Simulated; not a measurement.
# BSiH₆F: geometry relaxation (part 2 of 2)

The same run, continued: BSiH₆F; RKS PBE0-D4/def2-SVP. The input holds or restrains some coordinates. It belongs to a series of runs on one base structure; here: pulled along the bonds that form and break, towards end B.

Geometry of the input (Å):
```
B  0.0000  0.0000  0.0000
F  0.0000  0.0000  1.6700
H  1.0305  0.0000  -0.5950
H  -1.0305  0.0000  -0.5950
Si 0.0940  -2.1331  0.7095
H  -0.6959  -2.9783  -0.1812
H  1.4817  -2.5871  0.7061
H  -0.4425  -2.2202  2.0645
H  0.0470  -1.0657  1.6785
```

Trajectory as extended XYZ, continued:
```
9
Properties=species:S:1:pos:R:3:forces:R:3 step=4 energy=-11354.23195
B     0.0088   -0.3449   -0.2839    0.0115  -1.0905   0.4069
F     0.0075    0.1780    2.0249    0.1794   1.7677  -0.6076
H     1.0739    0.0501   -0.6063    0.3253   0.8473  -0.1590
H    -1.0687    0.0392   -0.6000   -0.2374   0.5411  -0.0351
Si    0.1366   -2.2526    0.3488    0.5072   2.3750   3.5939
H    -0.7720   -3.0832   -0.2520   -1.4934  -2.1839  -1.3187
H     1.5124   -2.6175    0.6952    0.5039  -0.6502  -0.3758
H    -0.4181   -2.2257    1.9820    0.4387  -0.0394  -1.8301
H     0.0039   -0.7278    2.1486   -0.2352  -1.5671   0.3254
9
Properties=species:S:1:pos:R:3:forces:R:3 step=5 energy=-11354.58671
B     0.0142   -0.4169   -0.3358    0.0391   0.2589   0.1417
F     0.0205    0.2483    2.0622    0.0977  -0.2763  -0.1303
H     1.0718    0.0820   -0.6111   -0.0903   0.4148  -0.1119
H    -1.0632    0.0522   -0.5979    0.0890   0.1857  -0.0335
Si    0.1394   -2.2665    0.3356   -0.1078   0.8009   2.7542
H    -0.7984   -3.1541   -0.2819   -0.4415  -1.1607  -0.6276
H     1.5287   -2.6518    0.6673    0.2393  -0.5349  -0.4166
H    -0.4016   -2.2233    1.8928    0.2802   0.0100  -1.3814
H    -0.0271   -0.6542    2.3262   -0.1056   0.3015  -0.1945
9
Properties=species:S:1:pos:R:3:forces:R:3 step=6 energy=-11354.87608
B     0.0186   -0.4386   -0.3081    0.1577   0.6179  -0.0896
F     0.1277    0.3283    2.0879   -0.4579  -1.4876   0.3173
H     1.0337    0.1460   -0.6107   -0.1211   0.0308  -0.0057
H    -1.0453    0.0581   -0.5736   -0.0670   0.0628   0.0338
Si    0.1242   -2.2718    0.4184    0.4053  -0.5946  -0.0469
H    -0.7192   -3.2781   -0.3047    0.0631   0.0028  -0.0056
H     1.5439   -2.7830    0.5365   -0.3395   0.0076   0.0422
H    -0.4486   -2.2121    1.7992   -0.0889  -0.0502   0.3377
H    -0.1506   -0.5331    2.4126    0.4482   1.4105  -0.5832
9
Properties=species:S:1:pos:R:3:forces:R:3 step=7 energy=-11354.89707
B     0.0478   -0.4371   -0.3505   -0.2686   0.8145   0.2080
F     0.1197    0.2608    2.0618    0.1920   0.2677  -0.1724
H     1.0125    0.1258   -0.8085   -0.0318  -0.0026  -0.0281
H    -1.0330    0.1214   -0.4150    0.2071  -0.1733  -0.1201
Si    0.1545   -2.2420    0.4411   -0.0290  -0.7383   0.1563
H    -0.6516   -3.2346   -0.3379   -0.0015  -0.0433  -0.0594
H     1.5261   -2.8104    0.6146    0.0226   0.0345   0.0334
H    -0.4847   -2.2498    1.8131    0.0037   0.0411  -0.0194
H    -0.2068   -0.5186    2.4388   -0.0944  -0.2003   0.0017
9
Properties=species:S:1:pos:R:3:forces:R:3 step=8 energy=-11354.92477
B     0.0069   -0.4292   -0.3263   -0.1435   0.6111  -0.2086
F     0.3115    0.2101    2.0874    0.0478   0.0659  -0.1875
H     0.9601    0.1206   -0.8249   -0.0145   0.0197   0.0849
H    -1.0758    0.1062   -0.4370    0.0971  -0.0317   0.0601
Si    0.1170   -2.2457    0.4345    0.0882  -0.5559   0.3714
H    -0.5619   -3.2806   -0.4109    0.0053   0.0136  -0.0049
H     1.5061   -2.7115    0.7421   -0.0347  -0.0247  -0.0171
H    -0.6175   -2.2436    1.7616   -0.0128  -0.0445  -0.0673
H    -0.1623   -0.5108    2.4308   -0.0329  -0.0535  -0.0311
9
Properties=species:S:1:pos:R:3:forces:R:3 step=9 energy=-11354.92869
B    -0.0084   -0.4454   -0.3154    0.0028   0.7826  -0.0168
F     0.3547    0.2692    2.0701   -0.0770  -0.1719  -0.1800
H     0.9511    0.1361   -0.7667   -0.0657  -0.0588  -0.0160
H    -1.0877    0.0977   -0.3992    0.0452  -0.0535  -0.0210
Si    0.1107   -2.2648    0.4360    0.0650  -0.6401   0.2862
H    -0.5374   -3.2931   -0.4437    0.0056   0.0287   0.0136
H     1.4979   -2.7268    0.7593   -0.0408   0.0008  -0.0075
H    -0.6593   -2.2981    1.7428    0.0383   0.0297  -0.0604
H    -0.1373   -0.4593    2.3742    0.0265   0.0824   0.0018
9
Properties=species:S:1:pos:R:3:forces:R:3 step=10 energy=-11354.93166
B    -0.0028   -0.4396   -0.3154   -0.0185   0.6823  -0.0776
F     0.3484    0.2448    2.0773    0.0172  -0.0007  -0.2251
H     0.9515    0.1315   -0.7851   -0.0220  -0.0089   0.0067
H    -1.0838    0.0956   -0.4088    0.0247  -0.0220   0.0106
Si    0.1173   -2.2580    0.4372    0.0552  -0.6073   0.2974
H    -0.5472   -3.2826   -0.4325    0.0001   0.0110  -0.0009
H     1.5023   -2.7295    0.7503   -0.0205  -0.0027  -0.0055
H    -0.6402   -2.2799    1.7496    0.0118   0.0038  -0.0395
H    -0.1612   -0.4668    2.3847   -0.0480  -0.0555   0.0339
```

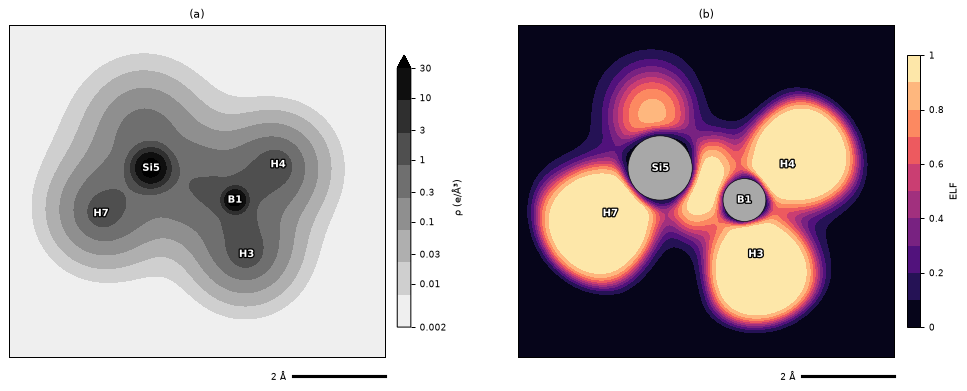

Figure 1. (a) total electron density; (b) electron localisation function on the plane of atoms H3, B1 and H4. Grey discs, where drawn, cover atomic cores. Atoms in the plane: B, H and Si. Si–B (1.97 Å): ρ is about 0.85 e/Å³ halfway; the ELF peaks at about 1 between the atoms, which marks localised, shared-pair bonding. B–H (1.21 Å): ρ is about 1.2 e/Å³ halfway; the ELF climbs to about 1 towards the hydrogen, as it does in any bond to H (a covalent bond by its length). Si–H (1.50 Å): ρ at the midpoint is about 0.76 e/Å³; the ELF climbs to about 1 towards the hydrogen.

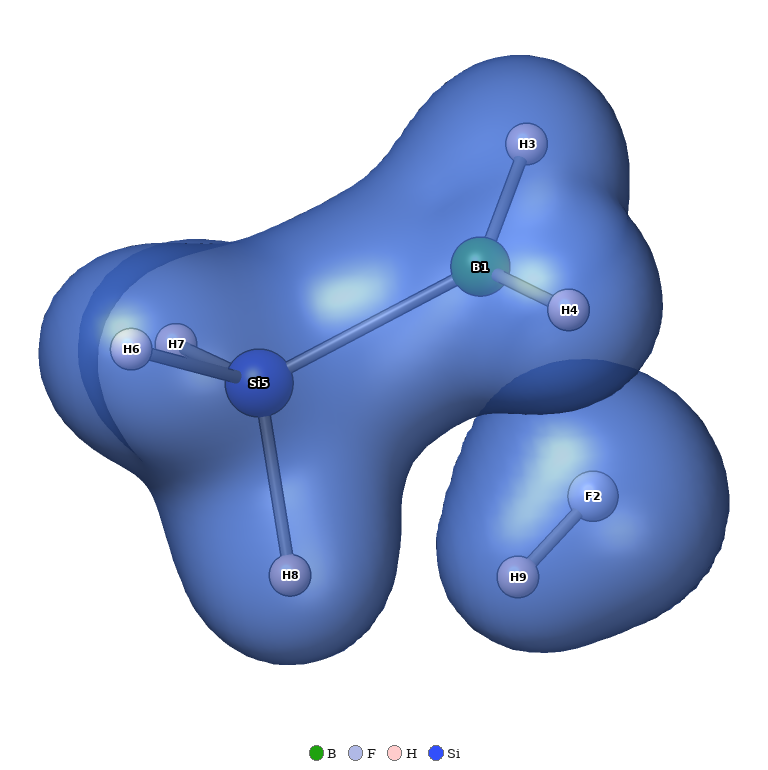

Figure 2. Isosurface of the electron density at 0.15 e/Å³ (blue), seen at an oblique angle. At this value the surface falls into two separate pieces. It is pinched off along the B···F (2.51 Å) contacts. On the grid the lowest density along these lines, outside the cores, is 0.1 e/Å³ (B···F, 2.51 Å), 0.76 e/Å³ (Si–B, 1.97 Å), 2.3 e/Å³ (F–H, 0.93 Å) and 1.2 e/Å³ (B–H, 1.21 Å).

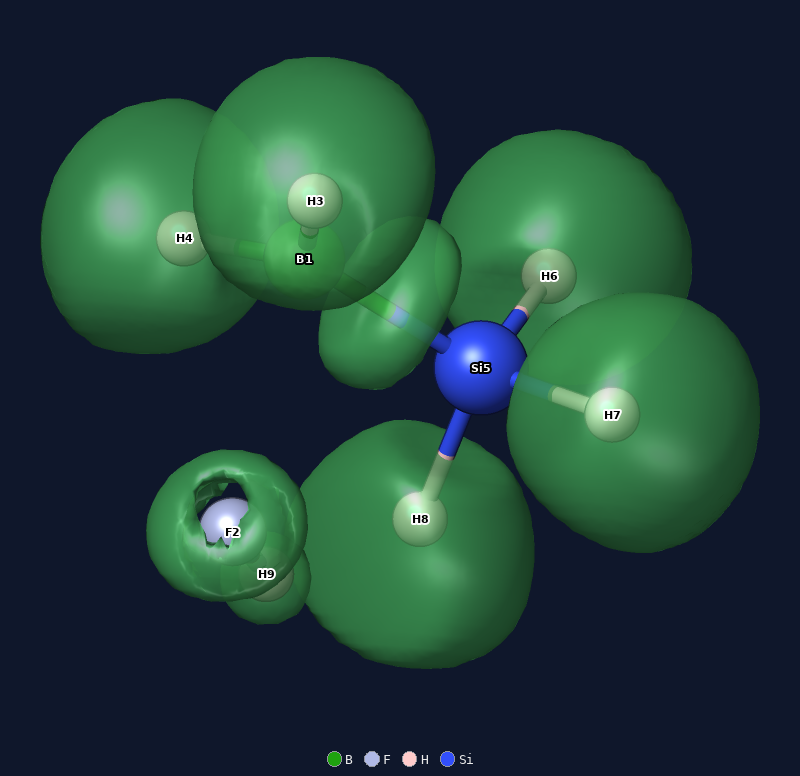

Figure 3. Isosurface of the electron localisation function at 0.85 (green), seen at a tilt. Only the valence region is drawn (cores and ρ < 0.01 e/Å³ removed). Profiles from the grid: B1···F2 (2.51 Å): the ELF is only about 0.10 between them.

Summary:

| quantity | value |
| --- | --- |
| outcome | converged under the restraints of the input |
| total energy | −11354.9317 eV |
| mean-field energy | −11354.8280 eV |
| largest force (length of the vector) at the end, held atoms and coordinates included | 0.687 eV/Å |
| hardware | 1 thread of Intel Xeon (Sapphire Rapids), 64 GiB of memory available, shared host |
| wall time | 20 s |
| peak memory | 0.16 GiB |
